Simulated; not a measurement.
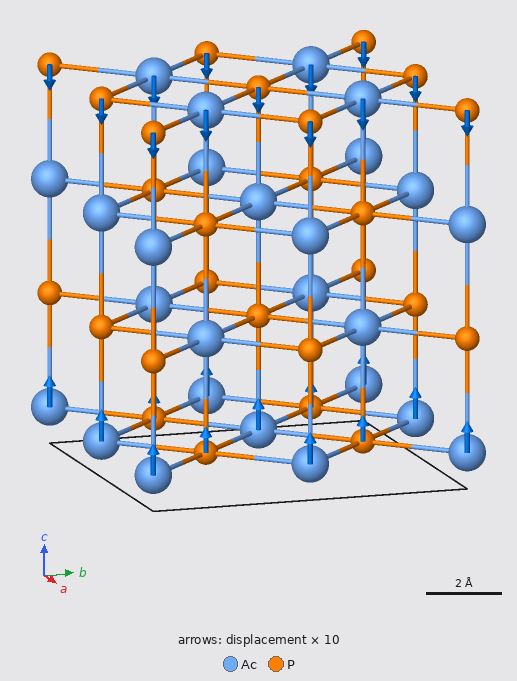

A relaxation of a slab of composition AcP (cut from the Fm-3m phase). The starting structure is drawn; blue arrows show the displacements, magnified 10 times.

The picture is a ball-and-stick view of the 2 × 2 repeat of the cell, outlined in the plane, without the vacuum, seen slightly off an axis.

The slab is the (1 0 0) face of AcP.

Computed with an electronic-structure code, DFT PBE, scalar-relativistic, plane waves, PAW.

Input
```yaml
crystal:
  lattice:
    - [4.4515879964, 0.0, 0.0]
    - [0.0, 4.4515879964, 0.0]
    - [0.0, 0.0, 24.4432441779]
  atoms:
    - { symbol: Ac, position: [0.0, 0.0, 0.3068332479] }
    - { symbol: P, position: [0.5, 0.5, 0.3068332479] }
    - { symbol: Ac, position: [0.5, 0.5, 0.4356110826] }
    - { symbol: P, position: [0.0, 0.0, 0.4356110826] }
    - { symbol: Ac, position: [0.0, 0.0, 0.5643889174] }
    - { symbol: P, position: [0.5, 0.5, 0.5643889174] }
    - { symbol: Ac, position: [0.5, 0.5, 0.6931667521] }
    - { symbol: P, position: [0.0, 0.0, 0.6931667521] }
basis:
  ecutwfc: 600
  ecutrho_ratio: 5
kpoints:
  mp_grid: { grid: [8, 8, 1] }
hamiltonian:
  xc: pbe
scf:
  occupations: { method: gaussian, width: 0.05 }
output:
  forces: true
  eigenvalues: true
  write_density: true
  write_potential: true
  elf: true
  volumetric_format: npy
relax:
  adjacent_minimum: "off"
  f_tol: 0.02
  max_steps: 60
efield:
  axis: 3
  dipole_correction: true
  ramp_width: 0.04
```

Run as
```bash
dft run input.yaml --threads 2 --pin off --max-ram 4096MiB --backend cpu --events-out ev --progress --plain --runs-dir out
```

### Describe the change and its energy.

The largest moves relative to the structure's centre, 0.088 Å, are those of Ac1 and Ac7. Ac7 goes along the normal (−c). Largest moves by element: Ac 0.088 Å, P 0.073 Å. The cell doesn't change. Near-neighbour distances that change, for instance: Ac1–P4 3.148 → 3.046 Å, Ac5–P8 3.148 → 3.074 Å, Ac3–P6 3.148 → 3.163 Å. The energy falls by 42.5 meV per cell of the calculation in 2 accepted moves (3 points after the start). The largest force component goes from 0.35 to 0.017 eV/Å. The line search rejected the trial step at point 1 of the run, counted from 0. Cost: 3.3 min on 2 threads of Intel(R) Xeon(R) Platinum 8375C CPU @ 2.90GHz (Ice Lake) (shared host), peak memory 1.9 GiB.
